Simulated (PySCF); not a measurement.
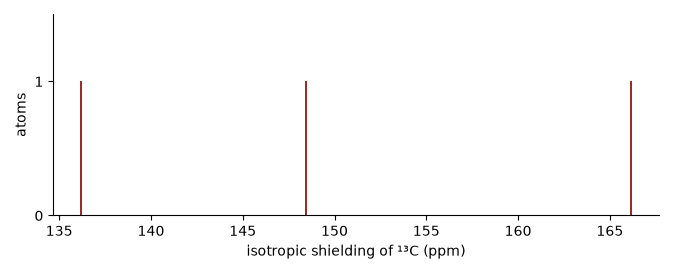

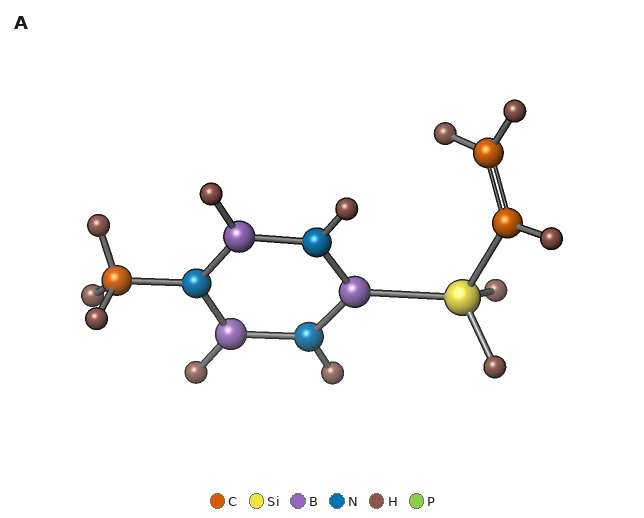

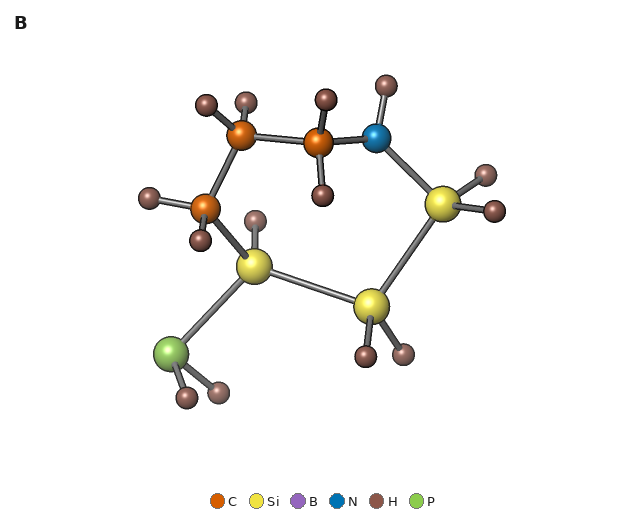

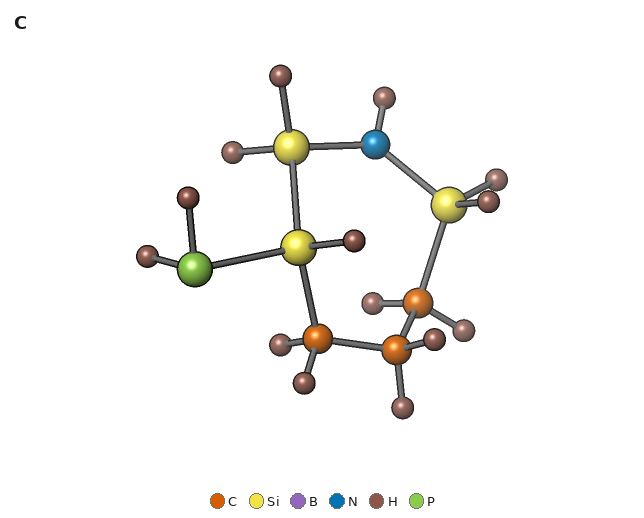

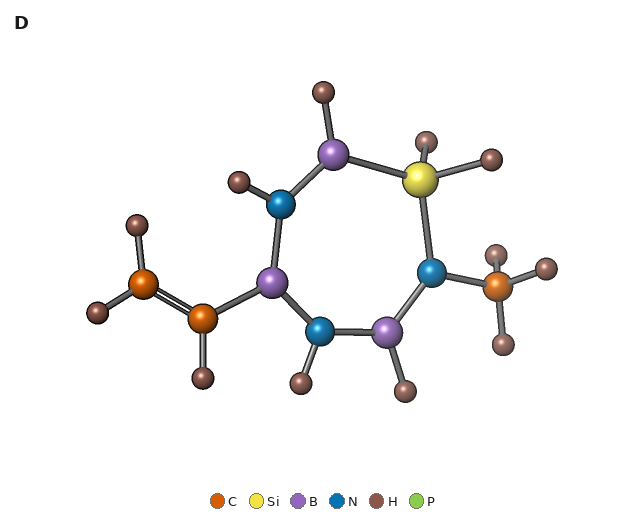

The sticks are computed shieldings of one of the molecules, for one fixed geometry (GFN2-xTB) with near-equal lines merged to their mean. Low shielding means a high chemical shift. Method: GIAO PBE0/pcSseg-1 NMR shielding, non-relativistic, gas phase (PySCF 2.14.0).

Question: Match the spectrum to a structure.

Answer: B, `P[Si@H]1CCCN[SiH2][SiH2]1`. Its 3 C atoms give lines at 136.2, 148.5, 166.2 ppm.

The geometry is semi-empirical. Around B, P, Si such bond lengths and angles can be off by a tenth of an ångström or more and by several degrees, and values that hang on the shape move with them.

Run times: 4 timed runs behind this (PBE0/pcSseg-1 NMR shielding; inputs of 22 atoms) took 99 s to 2.1 min of wall time each, on one thread of Arm Neoverse N1. The hosts were shared, so the times are rough.
